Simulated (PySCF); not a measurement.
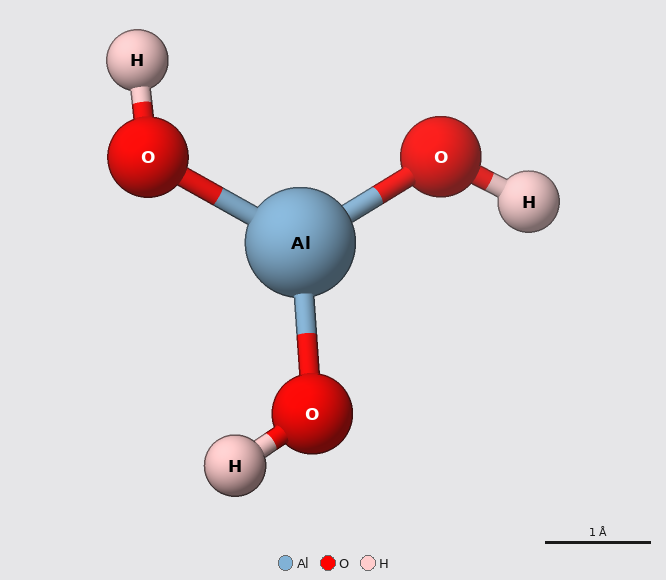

The picture shows a molecular structure as a ball-and-stick model.

Computed geometry: PBE0/def2-TZVP optimisation.

> Which formula does it have?

AlH3O3, 7 atoms: 1 aluminium, 3 hydrogen and 3 oxygen.

> What is the point group of this geometry?

C3h.

More results for the same structure follow; atom numbers are the same in all pictures, views and colours differ.

**Shape**

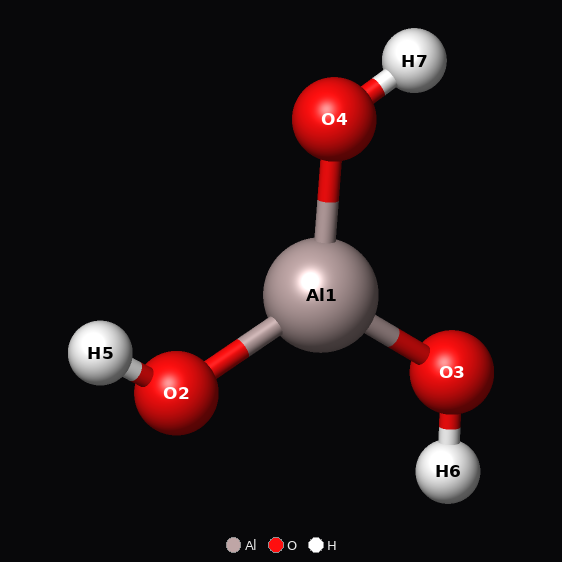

Give the bond lengths.

| bond | length (Å) |
| --- | --- |
| Al1–O2 | 1.689 |
| Al1–O3 | 1.689 |
| Al1–O4 | 1.689 |
| O2–H5 | 0.956 |
| O3–H6 | 0.956 |
| O4–H7 | 0.956 |

**Vibrations**

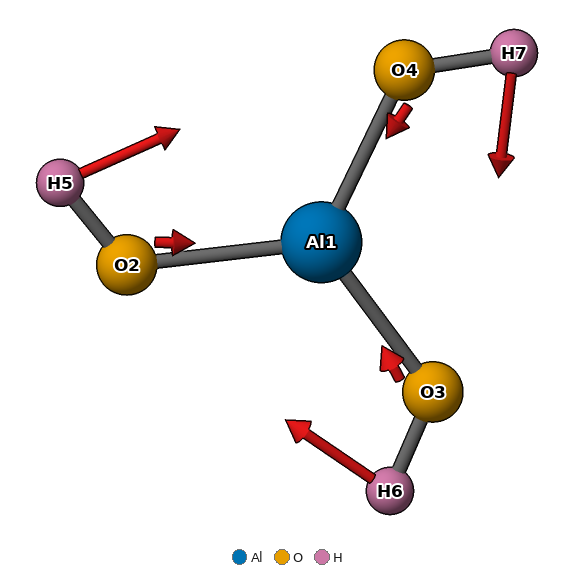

The arrows show one normal mode. Harmonic vibrations computed with RKS-based PBE0, Al def2-TZVP, O def2-TZVP, H def2-TZVP; non-relativistic; density fitting (PySCF 2.14.0) at a stationary point of the same level.

> Estimate its harmonic wavenumber.

712 cm⁻¹, symmetry a' in C3h, infrared intensity 0.0 km/mol; it is mode 10 of 15 counted from the lowest.

**Charges**

The questions are on atomic polar tensor charges. Level of theory: RKS-based PBE0, Al def2-TZVP, O def2-TZVP, H def2-TZVP; non-relativistic; density fitting (PySCF 2.14.0).

List the atomic polar tensor charges.

```csv
atom,value (e)
Al1,1.69
O2,−0.85
O3,−0.85
O4,−0.85
H5,0.29
H6,0.29
H7,0.29
```

**Thermal motion**

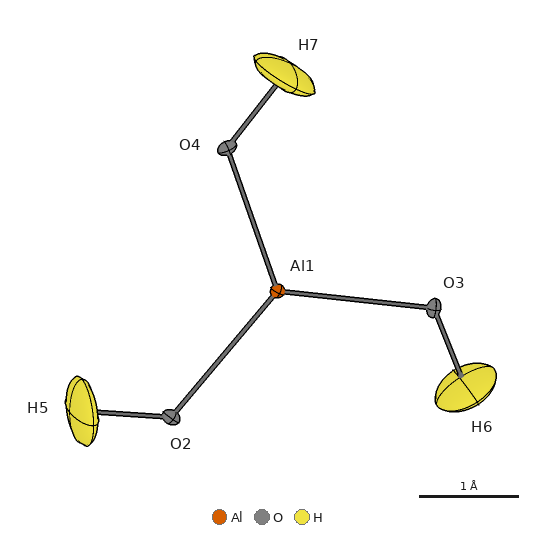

Displacement ellipsoids at the 50 % level, from the internal vibrations of the free molecule (harmonic, no overall translation or rotation; no half-axis is drawn under 0.075 Å). Vibrations computed with RKS-based PBE0, Al def2-TZVP, O def2-TZVP, H def2-TZVP; non-relativistic; density fitting (PySCF 2.14.0). Temperature: 400 K.

> Which atom moves most?

H5, H6, H7, with U_eq = 0.0467 Å².

> Does H6 move more along its bond or across it?

Across it: the root-mean-square amplitude is 0.090 Å along the bond and up to 0.289 Å across, since bending and torsion are softer than stretching.

List U_eq and the three principal root-mean-square amplitudes for each kind of atom.

| atom | U_eq (Å²) | rms amplitudes (Å) |
| --- | --- | --- |
| Al1 | 0.0020 | 0.038, 0.038, 0.054 |
| O2, O3, O4 | 0.0027 | 0.036, 0.047, 0.067 |
| H5, H6, H7 | 0.0467 | 0.083, 0.223, 0.289 |

Run time: the PySCF run behind this (7 atoms in its input) took 48 s (wall time) on 4 threads of Arm Neoverse V1. The host was shared with other jobs.
